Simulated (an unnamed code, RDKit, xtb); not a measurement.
# C2H10GaNSi: which of the isomers drawn lies lowest?, part 2 of 2

Which of a sample of isomers of C2H10GaNSi is the most stable in the gas at 298.15 K, and what are its properties? The sample is small against all isomers, and the most stable one of this formula need not be in it.

xtb, the unnamed code and PySCF; isolated molecules. The steps go on from the part before.

## (10) c779a at MP2/def2-TZVPP

The input, input.yaml:

```yaml
crystal:
  periodic: [false, false, false]
  atoms:
    - symbol: C
      position_ang: [-1.434025, 2.972480, -1.997300]
    - symbol: C
      position_ang: [-1.488254, 0.624806, 0.589282]
    - symbol: Ga
      position_ang: [-1.042376, 1.203203, -1.244050]
    - symbol: "N"
      position_ang: [-0.228121, -0.038910, -2.290456]
    - symbol: Si
      position_ang: [-2.873499, -0.633045, 0.646724]
    - symbol: H
      position_ang: [-2.513213, 3.183090, -1.933222]
    - symbol: H
      position_ang: [-1.127487, 3.049628, -3.050543]
    - symbol: H
      position_ang: [-0.914369, 3.758178, -1.426532]
    - symbol: H
      position_ang: [0.040380, 0.114152, -3.254757]
    - symbol: H
      position_ang: [-0.013139, -0.983489, -1.994989]
    - symbol: H
      position_ang: [-0.591171, 0.175419, 1.048663]
    - symbol: H
      position_ang: [-1.768370, 1.503695, 1.192606]
    - symbol: H
      position_ang: [-3.265692, -1.004092, 2.045055]
    - symbol: H
      position_ang: [-4.097854, -0.105098, -0.038387]
    - symbol: H
      position_ang: [-2.468627, -1.889807, -0.060196]
basis:
  gaussian: {orbitals: def2-TZVPP}
correlation: {method: mp2, frozen_orbitals: {Si: 5, "N": 1, H: 0, Ga: 9, C: 1}}
```

Started as:

```sh
dft run input.yaml --threads 2 --pin off --max-ram 5220MiB --events-out events.jsonl --progress --plain --runs-dir runs
```

Standard output:

```text
Warning: RAYON_NUM_THREADS=2 ignored (pool sized by the plan → 2); use --threads N
Functional definition: HF
  name "HF"
  exchange = exact_x
  correlation = 0
1878 factors; integrals over basis functions are off by at most 1.2e-3 eV
mean field evaluation 1: about -63894.4871 eV, gradient 4.8e1 eV
mean field evaluation 2: about -63894.6420 eV, gradient 4.8e1 eV
mean field evaluation 4: about -63900.0246 eV, gradient 4.8e0 eV
mean field evaluation 8: about -63900.1047 eV, gradient 3.6e-1 eV
mean field -63900.10509902 eV, -2348.2855493422 hartree, gradient 1.3e-6 eV, S^2 0.000000; 0 other end points of the search recorded, 0 dependent functions left out
17 core orbitals not correlated: weight in the atoms' cores, before any rotation towards them, 1.000 or more for the frozen orbitals, at most 0.000 for the correlated occupied ones
reference -63900.10509902 eV, -2348.2855493422 hartree; 20, 20 occupied and 286, 286 virtual orbitals, 1878 factors
second order -25.52563470 eV of doubles, -0.00000000 eV of singles
Total energy: -63925.63073372 eV, -2349.2235991154 hartree
```

Wall time 15 s (2 threads of Intel Xeon Platinum 8488C (Sapphire Rapids), shared host); peak memory 1 GiB.

## (11) c207b at CCSD(T)/def2-SVP

The input, input.yaml:

```yaml
crystal:
  periodic: [false, false, false]
  atoms:
    - {symbol: C, position_ang: [-2.269563, 2.964480, 1.129242]}
    - {symbol: C, position_ang: [-0.554420, 0.930287, -0.965794]}
    - {symbol: Ga, position_ang: [-0.764494, 1.721082, 0.838114]}
    - {symbol: "N", position_ang: [-1.461378, -0.021400, -0.251629]}
    - {symbol: Si, position_ang: [0.732595, 0.856658, 2.509061]}
    - {symbol: H, position_ang: [-1.892142, 3.990035, 1.269113]}
    - {symbol: H, position_ang: [-2.842705, 2.697046, 2.029725]}
    - {symbol: H, position_ang: [-2.954165, 2.975693, 0.267055]}
    - {symbol: H, position_ang: [1.286085, -0.474511, 2.081197]}
    - {symbol: H, position_ang: [0.099191, 0.644327, 3.852709]}
    - {symbol: H, position_ang: [1.916888, 1.750902, 2.733798]}
    - {symbol: H, position_ang: [0.375050, 0.448456, -1.291764]}
    - {symbol: H, position_ang: [-1.058437, 1.396290, -1.821830]}
    - {symbol: H, position_ang: [-2.385204, -0.120481, -0.663982]}
    - {symbol: H, position_ang: [-1.063242, -0.944016, -0.099231]}
basis:
  gaussian: {orbitals: def2-SVP}
correlation: {method: ccsd_t, frozen_orbitals: {Si: 5, "N": 1, H: 0, Ga: 9, C: 1}}
```

Started as:

```sh
dft run input.yaml --threads 2 --pin off --max-ram 5220MiB --events-out events.jsonl --progress --plain --runs-dir runs
```

Standard output, cut to the lines that bear on the results:

```text
Warning: RAYON_NUM_THREADS=2 ignored (pool sized by the plan → 2); use --threads N
[... 2 set-up lines as earlier in the session ...]
[...]
1444 factors; integrals over basis functions are off by at most 1.3e-3 eV
[...]
mean field -63884.95950371 eV, -2347.7289589805 hartree, gradient 9.4e-7 eV, S^2 0.000000; 0 other end points of the search recorded, 0 dependent functions left out
17 core orbitals not correlated: weight in the atoms' cores, before any rotation towards them, 1.000 or more for the frozen orbitals, at most 0.000 for the correlated occupied ones
reference -63884.95950371 eV, -2347.7289589805 hartree; 20, 20 occupied and 105, 105 virtual orbitals, 1444 factors
second order -21.41906135 eV of doubles, -0.00000000 eV of singles
cycle   1  -22.11200729 eV  change   -6.9e-1 eV  update   1.2e-1
[...]
cycle   9  -22.95552160 eV  change   -2.4e-5 eV  update   3.1e-5
perturbative correction -0.71316541 eV, -0.0262083454 hartree
Total energy: -63908.62819072 eV, -2348.5987671850 hartree
```

It took 38 s on 2 threads of Intel Xeon Platinum 8488C (Sapphire Rapids), shared host; peak memory 1.1 GiB.

## (12) Putting it together

Energies in kcal/mol from c779a; G adds the thermal terms to the CCSD(T)/def2-SVP + MP2/def2-TZVPP - MP2/def2-SVP energy. The columns left of the relaxed level are at the tight-binding geometries.

| label | SMILES | spin | GFN2-xTB | HF/STO-3G | r2SCAN-D4/def2-SVP | PBE0-D3(BJ)/def2-SVP | HF/def2-SVP | MP2/def2-SVP | CCSD(T)/def2-SVP + MP2/def2-TZVPP - MP2/def2-SVP | G | share at equilibrium | T1 |
| --- | --- | --- | --- | --- | --- | --- | --- | --- | --- | --- | --- | --- |
| c779a | [CH3][Ga]([NH2])[CH2][SiH3] | singlet | 0.0 | 0.0 | 0.0 | 0.0 | 0.0 | 0.0 | 0.0 | 0.0 | 100.0 % | 0.012 |
| c207b | [CH3][Ga]1([SiH3])[CH2][NH2]1 ‡ | singlet | 16.7 | 27.7 | 27.6 | 24.0 | 30.8 | 29.7 | 30.0 | 31.7 | < 0.1 % | 0.012 |
| c940b | [SiH3][CH2][GaH]1[CH2][NH2]1 ‡ | singlet | 22.0 | 34.3 | 31.5 | 28.0 | 32.5 | 31.4 | 32.5 | 33.7 | < 0.1 % | 0.012 |

‡ marks the bonded skeleton alone, with all bonds drawn single: no Lewis structure was assigned that passes a check against the bond lengths.

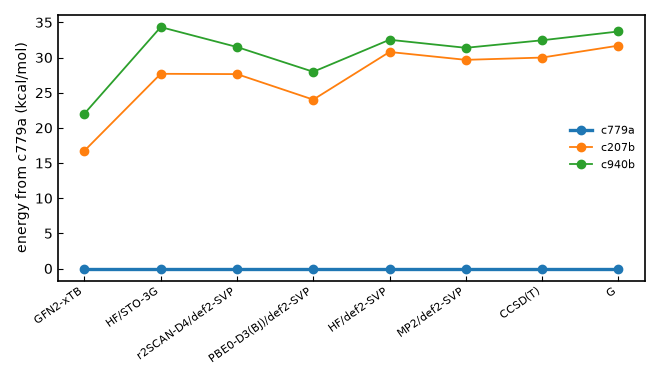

The finalists at each level, measured from c779a.

Lowest found: c779a, `[CH3][Ga]([NH2])[CH2][SiH3]`, a singlet. Bond lengths: C1–Ga3 1.962 Å, C2–Ga3 1.973 Å, Ga3–N4 1.817 Å, C2–Si5 1.872 Å, C1–H6 1.101 Å, C1–H7 1.100 Å, C1–H8 1.101 Å, N4–H9 1.013 Å, N4–H10 1.013 Å, C2–H11 1.104 Å, C2–H12 1.102 Å, Si5–H13 1.499 Å, Si5–H14 1.499 Å, Si5–H15 1.498 Å. Some angles: C1–Ga3–C2 125.2°, C1–Ga3–N4 119.0°, C2–Ga3–N4 115.8°, Ga3–C2–Si5 113.1°, Ga3–C1–H6 110.2°, Ga3–C1–H7 112.0°, Ga3–C1–H8 110.5°, Ga3–C2–H11 108.8°, Ga3–C2–H12 109.4°, Si5–C2–H11 108.4°.

```xyz
15

C    -1.4340    2.9725   -1.9973
C    -1.4883    0.6248    0.5893
Ga   -1.0424    1.2032   -1.2441
N    -0.2281   -0.0389   -2.2905
Si   -2.8735   -0.6330    0.6467
H    -2.5132    3.1831   -1.9332
H    -1.1275    3.0496   -3.0505
H    -0.9144    3.7582   -1.4265
H     0.0404    0.1142   -3.2548
H    -0.0131   -0.9835   -1.9950
H    -0.5912    0.1754    1.0487
H    -1.7684    1.5037    1.1926
H    -3.2657   -1.0041    2.0451
H    -4.0979   -0.1051   -0.0384
H    -2.4686   -1.8898   -0.0602
```

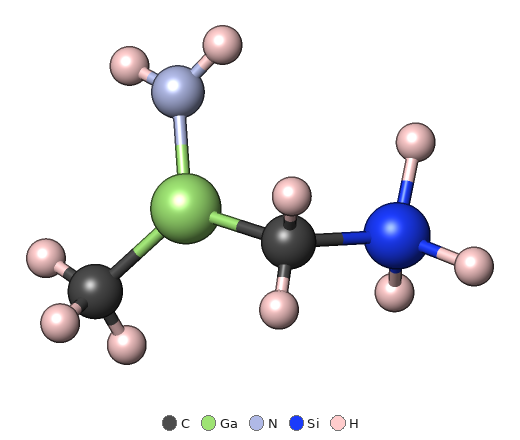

The lowest structure found, seen from a chosen angle (carbon dark grey, gallium green, nitrogen light blue, silicon blue, hydrogen pink).

## (13) Results

The summary covers parts 1 to 2.

```
                                 quantity                                                                     value
                   lowest structure found                                      [CH3][Ga]([NH2])[CH2][SiH3], singlet
                            next finalist       [CH3][Ga]1([SiH3])[CH2][NH2]1 ‡, singlet, 31.7 kcal/mol higher in G
share at equilibrium, among the finalists                                                                   100.0 %
                                   funnel  16 starts, 14 minima at GFN2-xTB, 14 screening runs, 3 relaxed, 3 ranked
```

**Reading.** The lowest structure found is `[CH3][Ga]([NH2])[CH2][SiH3]`. Among the finalists first place is clear (31.7 kcal/mol); structures outside the list aren't covered. GFN2-xTB, HF/STO-3G, r2SCAN-D4/def2-SVP, PBE0-D3(BJ)/def2-SVP, HF/def2-SVP and MP2/def2-SVP already put its bonding pattern lowest among the structures in one piece. 2 minima inside the window were never screened. Lowest found is not proven lowest: the search is finite, and each finalist counts with one conformer. Only 4 drawn patterns were tried, so whole families of isomers are missing, and the result ranks this sample alone. The lowest isomer need not be the one that is made and kept in a bottle, which depends on barriers.

‡ marks the bonded skeleton alone, with all bonds drawn single: no Lewis structure was assigned that passes a check against the bond lengths.
